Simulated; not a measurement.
# CH9NOSi2 (SMILES CO[SiH2][SiH2]N): what the fields show

Input file:

```
crystal:
  periodic: [false, false, false]
  atoms:
    - { symbol: C, position_ang: [-0.7292, 2.014, 0.4999] }
    - { symbol: O, position_ang: [0.0665, 1.3416, 1.3739] }
    - { symbol: Si, position_ang: [1.1699, 0.2999, 0.7254] }
    - { symbol: Si, position_ang: [0.3004, -1.6549, -0.0884] }
    - { symbol: "N", position_ang: [-0.8856, -1.4254, -1.374] }
    - { symbol: H, position_ang: [-1.3989, 2.7504, 1.0834] }
    - { symbol: H, position_ang: [-0.1722, 2.6706, -0.2115] }
    - { symbol: H, position_ang: [-1.4077, 1.4005, -0.0626] }
    - { symbol: H, position_ang: [2.1985, -0.019, 1.8369] }
    - { symbol: H, position_ang: [1.9209, 0.9923, -0.3432] }
    - { symbol: H, position_ang: [1.241, -2.5675, -0.6377] }
    - { symbol: H, position_ang: [-0.4967, -2.3889, 0.9843] }
    - { symbol: H, position_ang: [-1.4102, -2.2714, -1.5663] }
    - { symbol: H, position_ang: [-0.4095, -1.1716, -2.1913] }
basis:
  gaussian: { orbitals: "6-31G" }
hamiltonian:
  xc: hf
relax:
  f_tol: 0.02
  max_steps: 40
output:
  orbitals: {}
```

Launched as:

```sh
dft run input.yaml --threads 1 --pin off --max-ram 2048MiB --backend cpu --events-out ev --progress --plain --runs-dir out
```

The fields are those of the run's last geometry, not of the input's.

Computed with RHF/6-31G.

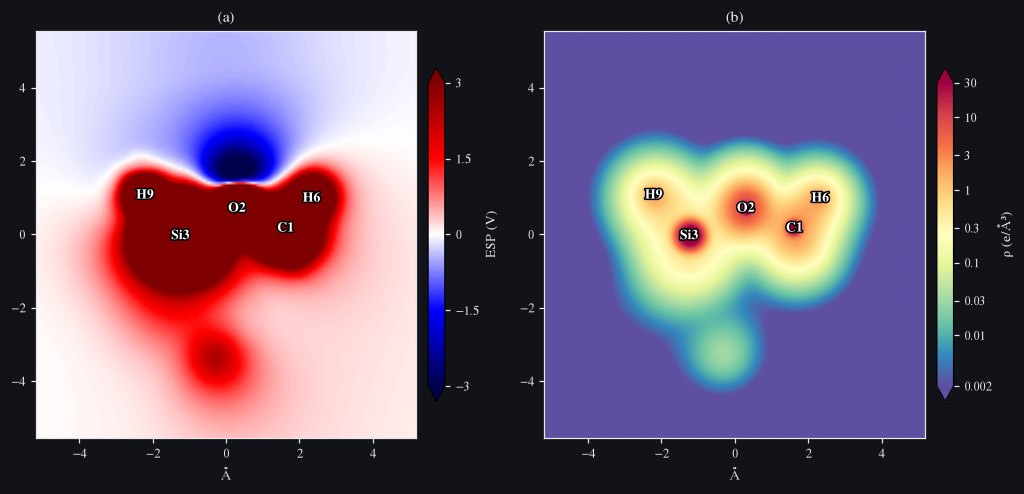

Figure 1. (a) molecular electrostatic potential; (b) electron density on the plane of atoms O2, Si3 and H9.

**Describe what can be read from this map.**

- The plane passes through C, O, Si and H nuclei.
- C–O (1.42 Å): ρ is about 1.8 e/Å³ halfway, with its minimum of 1.5 e/Å³ about 0.5 Å from C.
- Si–O (1.71 Å): the density is about 0.83 e/Å³ at the midpoint.
- C–H (1.08 Å): ρ is about 1.9 e/Å³ halfway.
- Si–H (1.49 Å): the density is about 0.67 e/Å³ at the midpoint.
- In this plane, outside the dense part of the molecule, the potential is most negative (−3.3 V) near O2.

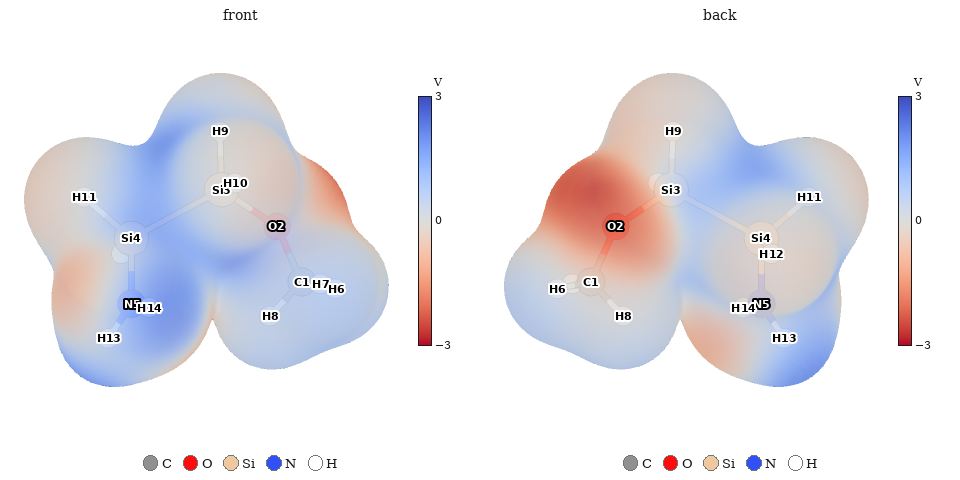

Figure 2. The electrostatic potential painted on the density surface at 0.002 e/bohr³, seen from the front and from behind; the colour scale runs from red (negative) to blue (positive).

**Which sites attract a positive test charge, and which a negative one?**

A positive charge is drawn to the negative regions and a negative charge to the positive ones. The most negative region (about −2.4 V) lies over O2, the most positive (about +1.8 V) over Si3, H13 and H14. O2 is a likely acceptor of a hydrogen bond.

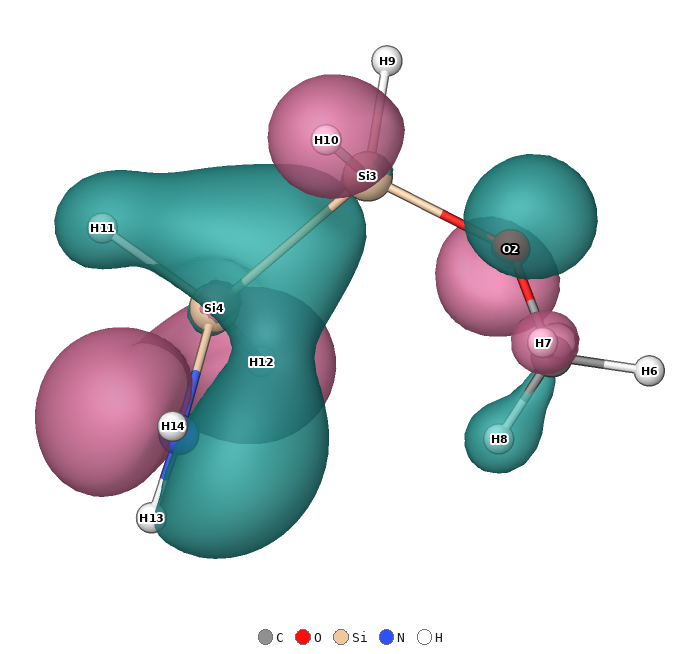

Figure 3. The HOMO−1 at ±0.1 Å⁻³ᐟ² (teal and pink are the two phases), seen at a tilt.

**Describe this orbital and give its energy.**

By Hirshfeld shares it lies mainly on N5 (about 40 %), Si4 (about 15 %), O2 (about 10 %), H12 (about 10 %) and Si3 (about 5 %). Its energy is −11.10 eV.

The run behind this (14 atoms in its input) took 28 s on one thread of Intel Xeon 6975P-C (Granite Rapids), with a peak memory of 0.16 GiB. The host was shared, so the time is rough. The program was a development build.
